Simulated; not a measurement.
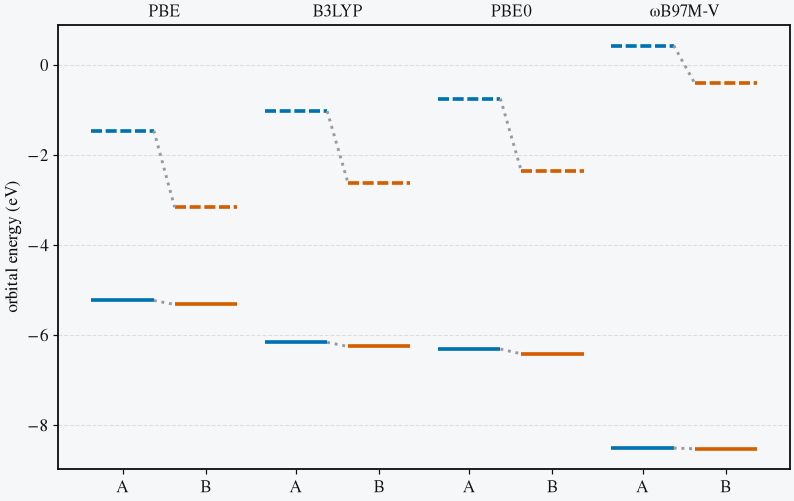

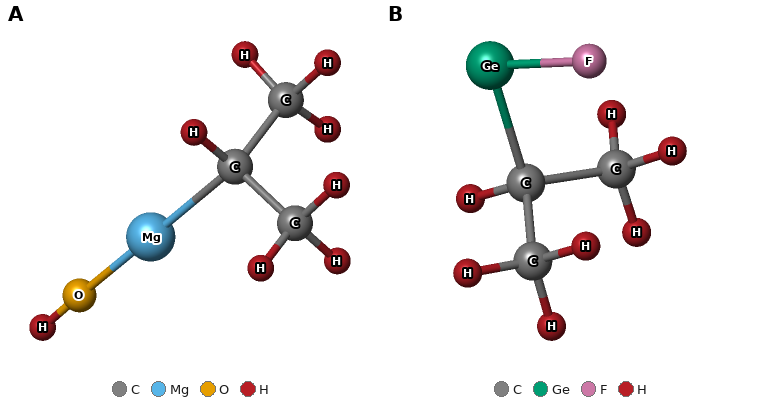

One change: A, C₃H₈MgO (SMILES C[CH](C)[Mg][OH]), becomes B, C₃H₇FGe (SMILES C[CH](C)[Ge][F]). MgHO (bound through Mg) on C is replaced by GeF (bound through Ge). HOMO (solid) and LUMO (dashed) computed in def2-TZVPP at PBE0-D4/def2-TZVP geometries, both minima by their frequencies, gas phase. Empty levels above zero depend strongly on the basis.

Q: What does the change do to HOMO and LUMO?

A: PBE: the HOMO falls by 0.09 eV, the LUMO falls by 1.70 eV, and the separation goes from 3.77 to 2.16 eV. B3LYP: the HOMO falls by 0.09 eV, the LUMO falls by 1.59 eV, and the separation goes from 5.13 to 3.64 eV. PBE0: the HOMO falls by 0.11 eV, the LUMO falls by 1.60 eV, and the separation goes from 5.56 to 4.06 eV. ωB97M-V: the HOMO hardly moves, the LUMO falls by 0.83 eV, and the separation goes from 8.94 to 8.12 eV.

Q: Do the functionals agree on the effect?

A: They agree on the direction for both levels; the HOMO shift lies between −0.11 and −0.01 eV and the LUMO shift between −1.70 and −0.83 eV, while the separations themselves differ by up to 6.0 eV between functionals.

Note: one conformer of each flexible molecule.
